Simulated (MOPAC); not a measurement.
## Geometry relaxation of CH₃ClF₂SSi (part 1 of 3)

System: CH₃ClF₂SSi.
Method: PM7, closed shell, dispersion built in (MOPAC 23.2.5).

The atoms were displaced at random from an optimised geometry.

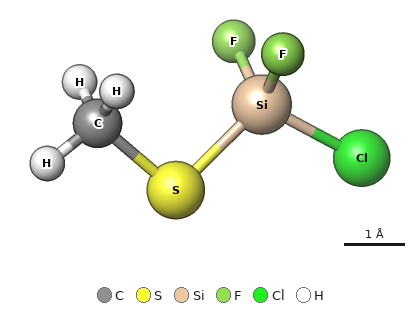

Figure 1. The input geometry (ball-and-stick view, seen at a tilt).

**Summary**

| quantity | value |
| --- | --- |
| outcome | converged |
| total energy | −60.480132 hartree |
| dispersion energy | −0.000882 hartree |
| heat of formation | −240.35 kcal/mol |
| basis functions | 42 |
| largest force | 0.001 eV/Å |
| HOMO | −9.63 eV |
| LUMO | −1.48 eV |
| dipole moment | 2.63 D |
| hardware | 1 thread of Intel Xeon (Granite Rapids), 16 GiB of memory available, shared host |
| peak memory | 0.094 GiB |

**Notes**

MOPAC's energies along a path are heats of formation.

**The input (job.mop)**
```
PM7 DISP SINGLET GRADIENTS GNORM=0.05 EF PRECISE CYCLES=300 AUX(PRECISION=9) THREADS=1
optimise of CH3ClF2SSi

C     -0.041847    -1.557621     0.061231
S     -0.556486    -0.304640    -1.156482
Si     0.032295     1.381782    -0.096134
F     -0.649503     1.493999     1.302206
F      1.582504     1.352581     0.225382
Cl    -0.423993     3.058511    -1.162955
H     -0.567175    -1.445051     1.000552
H     -0.308256    -2.527791    -0.412801
H      1.036789    -1.512432     0.216801
```

Run as:
```bash
mopac job.mop
```

**Log**
```
MOPAC v23.2.5
PM7 CALCULATION RESULTS

 *  PM7        - The PM7 Hamiltonian to be used
 *  SINGLET    - SPIN STATE DEFINED AS A SINGLET
 *  PRECISE    - TIGHTER CRITERIA TO BE USED
 *  EF         - USE EF ROUTINE FOR MINIMUM SEARCH
 *  THREADS=1  - MULTI-THREADING NOT USED
 *  CYCLES=    - DO A MAXIMUM OF 300 STEPS
 *  GNORM      - EXIT WHEN GRADIENT NORM DROPS BELOW 0.050
 *  AUX        - OUTPUT AUXILIARY INFORMATION
 *  GRADIENTS  - ALL GRADIENTS TO BE PRINTED
 *  DISP       - PRINT DISPERSION AND HYDROGEN BOND ENERGIES
PM7 DISP SINGLET GRADIENTS GNORM=0.05 EF PRECISE CYCLES=300 AUX(PRECISION=9) THREADS=1
 optimise of CH3ClF2SSi

   ATOM   CHEMICAL          X               Y               Z
  NUMBER   SYMBOL      (ANGSTROMS)     (ANGSTROMS)     (ANGSTROMS)

     1       C         -0.04184700  *  -1.55762100  *   0.06123100  *
     2       S         -0.55648600  *  -0.30464000  *  -1.15648200  *
     3      Si          0.03229500  *   1.38178200  *  -0.09613400  *
     4       F         -0.64950300  *   1.49399900  *   1.30220600  *
     5       F          1.58250400  *   1.35258100  *   0.22538200  *
     6      Cl         -0.42399300  *   3.05851100  *  -1.16295500  *
     7       H         -0.56717500  *  -1.44505100  *   1.00055200  *
     8       H         -0.30825600  *  -2.52779100  *  -0.41280100  *
     9       H          1.03678900  *  -1.51243200  *   0.21680100  *

          CARTESIAN COORDINATES

    NO.       ATOM           X           Y           Z

     1         C         -0.0418     -1.5576      0.0612
     2         S         -0.5565     -0.3046     -1.1565
     3        Si          0.0323      1.3818     -0.0961
     4         F         -0.6495      1.4940      1.3022
     5         F          1.5825      1.3526      0.2254
     6        Cl         -0.4240      3.0585     -1.1630
     7         H         -0.5672     -1.4451      1.0006
     8         H         -0.3083     -2.5278     -0.4128
     9         H          1.0368     -1.5124      0.2168

           Empirical Formula: C H3 S Si F2 Cl  =     9 atoms

      MOLECULAR POINT GROUP   :   Cs

 SINGLET STATE CALCULATION

      RHF CALCULATION, NO. OF DOUBLY OCCUPIED LEVELS = 19

          Geometry optimization using EF

          DIAGONAL MATRIX USED AS START HESSIAN
```

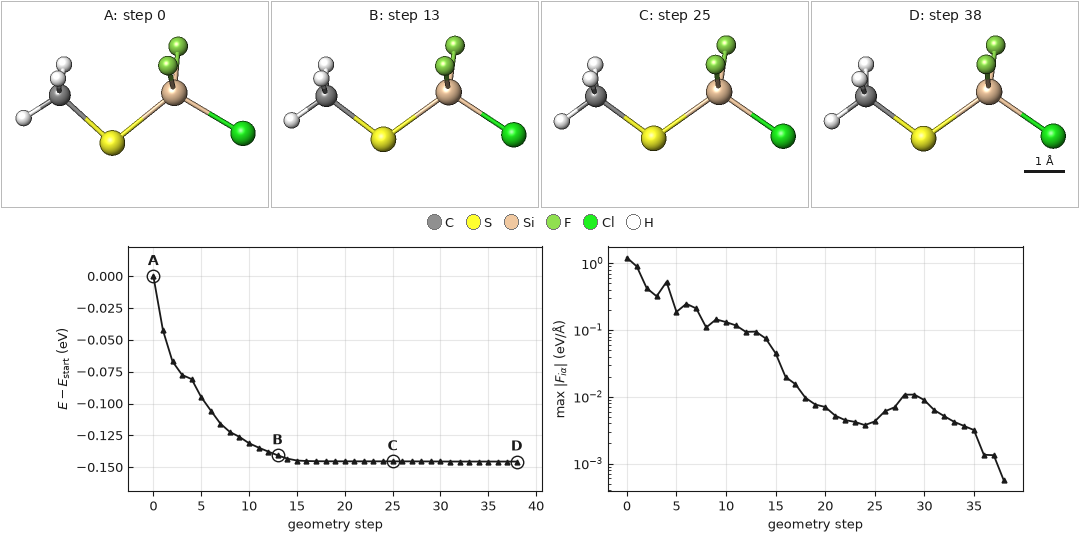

Figure 2. Frames of the relaxation (ball-and-stick view, seen at a tilt) above the curves, on which the letters mark them (steps are counted from 0).

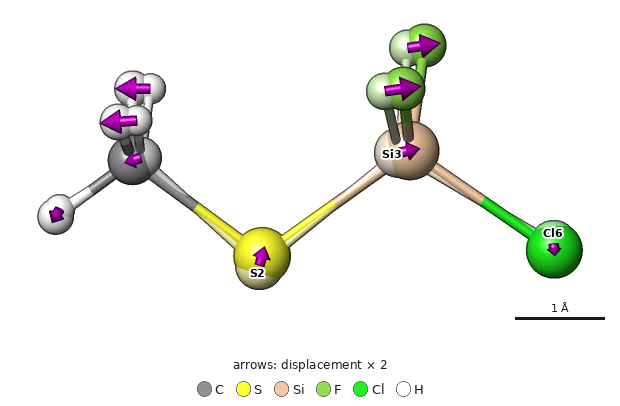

Figure 3. Start (faint) and end (solid) with the displacements as pink arrows, magnified 2 times (ball-and-stick view, seen at a tilt). The two geometries are laid on each other by the best rigid fit. The largest moves after the best rigid fit, 0.22 Å, are those of F5 and H9. By element the largest moves are H 0.22 Å, F 0.21 Å, Si 0.12 Å, S 0.12 Å, C 0.10 Å, Cl 0.07 Å. Among the contacts that change: Si3–Cl6 2.039 → 1.993 Å, S2–Si3 2.077 → 2.098 Å, Si3–F5 1.583 → 1.566 Å, C1–H7 1.082 → 1.098 Å. Among the angles that change: C1–S2–Si3 97.9° → 107.2°, S2–C1–H9 110.3° → 113.7°, H7–C1–H8 110.1° → 107.0°. After 38 geometry steps the energy has fallen by 0.146 eV. The largest force component goes from 1.2 to 0.00056 eV/Å. (Atoms are counted from 1 in the order of the input.)

```
 CYCLE:     1 TIME:   0.008 TIME LEFT:  2.00D  GRAD.:    50.795 HEAT: -236.9904
 CYCLE:     2 TIME:   0.008 TIME LEFT:  2.00D  GRAD.:    40.895 HEAT: -237.9698
 CYCLE:     3 TIME:   0.008 TIME LEFT:  2.00D  GRAD.:    21.683 HEAT: -238.5349
 CYCLE:     4 TIME:   0.008 TIME LEFT:  2.00D  GRAD.:    13.759 HEAT: -238.7780
 CYCLE:     5 TIME:   0.008 TIME LEFT:  2.00D  GRAD.:    20.544 HEAT: -238.8550
 CYCLE:     6 TIME:   0.000 TIME LEFT:  2.00D  GRAD.:    10.337 HEAT: -239.1810
 CYCLE:     7 TIME:   0.008 TIME LEFT:  2.00D  GRAD.:    10.476 HEAT: -239.4230
 CYCLE:     8 TIME:   0.000 TIME LEFT:  2.00D  GRAD.:    10.014 HEAT: -239.6593
 CYCLE:     9 TIME:   0.008 TIME LEFT:  2.00D  GRAD.:     6.475 HEAT: -239.8121
 CYCLE:    10 TIME:   0.000 TIME LEFT:  2.00D  GRAD.:     6.380 HEAT: -239.9002
 CYCLE:    11 TIME:   0.008 TIME LEFT:  2.00D  GRAD.:     6.697 HEAT: -240.0159
 CYCLE:    12 TIME:   0.000 TIME LEFT:  2.00D  GRAD.:     6.002 HEAT: -240.0947
 CYCLE:    13 TIME:   0.000 TIME LEFT:  2.00D  GRAD.:     5.160 HEAT: -240.1660
 CYCLE:    14 TIME:   0.008 TIME LEFT:  2.00D  GRAD.:     5.152 HEAT: -240.2351
 CYCLE:    15 TIME:   0.000 TIME LEFT:  2.00D  GRAD.:     4.211 HEAT: -240.2945
 CYCLE:    16 TIME:   0.008 TIME LEFT:  2.00D  GRAD.:     2.408 HEAT: -240.3287
 CYCLE:    17 TIME:   0.000 TIME LEFT:  2.00D  GRAD.:     1.284 HEAT: -240.3377
 CYCLE:    18 TIME:   0.008 TIME LEFT:  2.00D  GRAD.:     0.794 HEAT: -240.3412
 CYCLE:    19 TIME:   0.000 TIME LEFT:  2.00D  GRAD.:     0.540 HEAT: -240.3425
 CYCLE:    20 TIME:   0.008 TIME LEFT:  2.00D  GRAD.:     0.357 HEAT: -240.3430
 CYCLE:    21 TIME:   0.000 TIME LEFT:  2.00D  GRAD.:     0.284 HEAT: -240.3433
 CYCLE:    22 TIME:   0.008 TIME LEFT:  2.00D  GRAD.:     0.219 HEAT: -240.3435
 CYCLE:    23 TIME:   0.000 TIME LEFT:  2.00D  GRAD.:     0.172 HEAT: -240.3435
 CYCLE:    24 TIME:   0.008 TIME LEFT:  2.00D  GRAD.:     0.172 HEAT: -240.3436
 CYCLE:    25 TIME:   0.000 TIME LEFT:  2.00D  GRAD.:     0.222 HEAT: -240.3436
 CYCLE:    26 TIME:   0.008 TIME LEFT:  2.00D  GRAD.:     0.279 HEAT: -240.3438
 CYCLE:    27 TIME:   0.000 TIME LEFT:  2.00D  GRAD.:     0.354 HEAT: -240.3440
 CYCLE:    28 TIME:   0.008 TIME LEFT:  2.00D  GRAD.:     0.361 HEAT: -240.3441
 CYCLE:    29 TIME:   0.000 TIME LEFT:  2.00D  GRAD.:     0.617 HEAT: -240.3449
 CYCLE:    30 TIME:   0.008 TIME LEFT:  2.00D  GRAD.:     0.603 HEAT: -240.3455
 CYCLE:    31 TIME:   0.000 TIME LEFT:  2.00D  GRAD.:     0.539 HEAT: -240.3463
 CYCLE:    32 TIME:   0.008 TIME LEFT:  2.00D  GRAD.:     0.318 HEAT: -240.3469
 CYCLE:    33 TIME:   0.000 TIME LEFT:  2.00D  GRAD.:     0.213 HEAT: -240.3471
 CYCLE:    34 TIME:   0.008 TIME LEFT:  2.00D  GRAD.:     0.181 HEAT: -240.3473
 CYCLE:    35 TIME:   0.000 TIME LEFT:  2.00D  GRAD.:     0.146 HEAT: -240.3474
 CYCLE:    36 TIME:   0.008 TIME LEFT:  2.00D  GRAD.:     0.142 HEAT: -240.3472
 CYCLE:    37 TIME:   0.000 TIME LEFT:  2.00D  GRAD.:     0.082 HEAT: -240.3474
 CYCLE:    38 TIME:   0.008 TIME LEFT:  2.00D  GRAD.:     0.062 HEAT: -240.3474
 CYCLE:    39 TIME:   0.000 TIME LEFT:  2.00D  GRAD.:     0.026 HEAT: -240.3475

     GRADIENT =  0.02606 IS LESS THAN CUTOFF =  0.05000

 -------------------------------------------------------------------------------
 PM7 DISP SINGLET GRADIENTS GNORM=0.05 EF PRECISE CYCLES=300 AUX(PRECISION=9) THREADS=1
 optimise of CH3ClF2SSi

     GEOMETRY OPTIMISED USING EIGENVECTOR FOLLOWING (EF).
     SCF FIELD WAS ACHIEVED

                              PM7 CALCULATION

          FINAL HEAT OF FORMATION =       -240.34745 KCAL/MOL =   -1005.61374 KJ/MOL

          TOTAL ENERGY            =     -37951.85605 KCAL/MOL = ELECTRONIC ENERGY + CORE-CORE REPULSION
          ENERGY OF ATOMS         =      37712.06183 KCAL/MOL
                              SUM =       -239.79422 KCAL/MOL
          DISPERSION ENERGY       =         -0.55323 KCAL/MOL
                              SUM =       -240.34745 KCAL/MOL = FINAL HEAT OF FORMATION

          TOTAL ENERGY            =      -1645.74824 EV
          ELECTRONIC ENERGY       =      -4594.93110 EV
          CORE-CORE REPULSION     =       2949.18286 EV
          COSMO AREA              =        144.35 SQUARE ANGSTROMS
          COSMO VOLUME            =        139.33 CUBIC ANGSTROMS

          GRADIENT NORM           =          0.02606          =       0.00869 PER ATOM
          IONIZATION POTENTIAL    =          9.627207 EV
          HOMO LUMO ENERGIES (EV) =         -9.627 -1.483
          NO. OF FILLED LEVELS    =         19
          MOLECULAR WEIGHT        =        148.6300         POINT GROUP:  Cs

          MOLECULAR DIMENSIONS (Angstroms)

            Atom       Atom       Distance
            H     8   Cl     6     5.69090
            S     2    F     5     2.61373
            F     4    H     9     2.20557

          SCF CALCULATIONS        =         43

          WALL-CLOCK TIME         =      0.172 SECONDS
          COMPUTATION TIME        =      0.168 SECONDS

       FINAL  POINT  AND  DERIVATIVES

   PARAMETER     ATOM    TYPE            VALUE        GRADIENT
      1          1  C    CARTESIAN X    -0.070699      0.003701  KCAL/ANGSTROM
      2          1  C    CARTESIAN Y    -1.716770      0.001564  KCAL/ANGSTROM
      3          1  C    CARTESIAN Z    -0.016056      0.000806  KCAL/ANGSTROM
      4          2  S    CARTESIAN X    -0.537158     -0.012997  KCAL/ANGSTROM
      5          2  S    CARTESIAN Y    -0.304051      0.002643  KCAL/ANGSTROM
      6          2  S    CARTESIAN Z    -1.080484     -0.000861  KCAL/ANGSTROM
      7          3 Si    CARTESIAN X     0.043191     -0.001067  KCAL/ANGSTROM
      8          3 Si    CARTESIAN Y     1.445424      0.000423  KCAL/ANGSTROM
      9          3 Si    CARTESIAN Z    -0.077768     -0.001255  KCAL/ANGSTROM
     10          4  F    CARTESIAN X    -0.635543     -0.008161  KCAL/ANGSTROM
     11          4  F    CARTESIAN Y     1.605293      0.004496  KCAL/ANGSTROM
     12          4  F    CARTESIAN Z     1.324929     -0.001808  KCAL/ANGSTROM
     13          5  F    CARTESIAN X     1.574606     -0.004229  KCAL/ANGSTROM
     14          5  F    CARTESIAN Y     1.488243     -0.002887  KCAL/ANGSTROM
     15          5  F    CARTESIAN Z     0.248808      0.003086  KCAL/ANGSTROM
     16          6 Cl    CARTESIAN X    -0.420767      0.010080  KCAL/ANGSTROM
     17          6 Cl    CARTESIAN Y     3.025676     -0.004252  KCAL/ANGSTROM
     18          6 Cl    CARTESIAN Z    -1.200318      0.001630  KCAL/ANGSTROM
     19          7  H    CARTESIAN X    -0.577770      0.010778  KCAL/ANGSTROM
     20          7  H    CARTESIAN Y    -1.723942      0.000374  KCAL/ANGSTROM
     21          7  H    CARTESIAN Z     0.958120      0.001062  KCAL/ANGSTROM
     22          8  H    CARTESIAN X    -0.383649     -0.005817  KCAL/ANGSTROM
     23          8  H    CARTESIAN Y    -2.627769      0.000954  KCAL/ANGSTROM
     24          8  H    CARTESIAN Z    -0.549520      0.000709  KCAL/ANGSTROM
     25          9  H    CARTESIAN X     1.010401      0.007710  KCAL/ANGSTROM
     26          9  H    CARTESIAN Y    -1.800887     -0.003318  KCAL/ANGSTROM
     27          9  H    CARTESIAN Z     0.158415     -0.003371  KCAL/ANGSTROM

   ATOM   CHEMICAL          X               Y               Z
  NUMBER   SYMBOL      (ANGSTROMS)     (ANGSTROMS)     (ANGSTROMS)

     1       C         -0.07069851  *  -1.71676951  *  -0.01605646  *
     2       S         -0.53715838  *  -0.30405129  *  -1.08048382  *
     3      Si          0.04319130  *   1.44542384  *  -0.07776802  *
     4       F         -0.63554341  *   1.60529316  *   1.32492903  *
     5       F          1.57460575  *   1.48824332  *   0.24880846  *
     6      Cl         -0.42076705  *   3.02567617  *  -1.20031846  *
     7       H         -0.57777015  *  -1.72394201  *   0.95812012  *
     8       H         -0.38364946  *  -2.62776912  *  -0.54951961  *
     9       H          1.01040146  *  -1.80088745  *   0.15841546  *

                             CARTESIAN COORDINATES

   1    C       -0.070698512    -1.716769512    -0.016056459
   2    S       -0.537158383    -0.304051292    -1.080483823
   3   Si        0.043191301     1.445423843    -0.077768015
   4    F       -0.635543408     1.605293162     1.324929025
   5    F        1.574605753     1.488243315     0.248808459
   6   Cl       -0.420767045     3.025676169    -1.200318464
   7    H       -0.577770153    -1.723942014     0.958120119
   8    H       -0.383649458    -2.627769119    -0.549519606
   9    H        1.010401463    -1.800887449     0.158415456

           Empirical Formula: C H3 S Si F2 Cl  =     9 atoms

      MOLECULAR POINT GROUP   :   Cs

                  EIGENVALUES
 -41.45775 -41.22470 -28.52384 -26.07743 -22.87386 -17.54004 -17.22637 -16.93122
 -16.65531 -16.27685 -15.25821 -15.25466 -15.02143 -14.61458 -13.36977 -12.12893
 -12.04686 -11.03777  -9.62721  -1.48302  -1.18356  -0.64871  -0.54702  -0.00854
   0.06273   0.13425   0.16916   1.42805   3.41231   4.65058   4.74951   5.78420
  21.26128  21.31509  21.34118  22.05289  22.78665  68.57444  68.68297  68.68371
  69.02459  69.02875

              NET ATOMIC CHARGES AND DIPOLE CONTRIBUTIONS
```
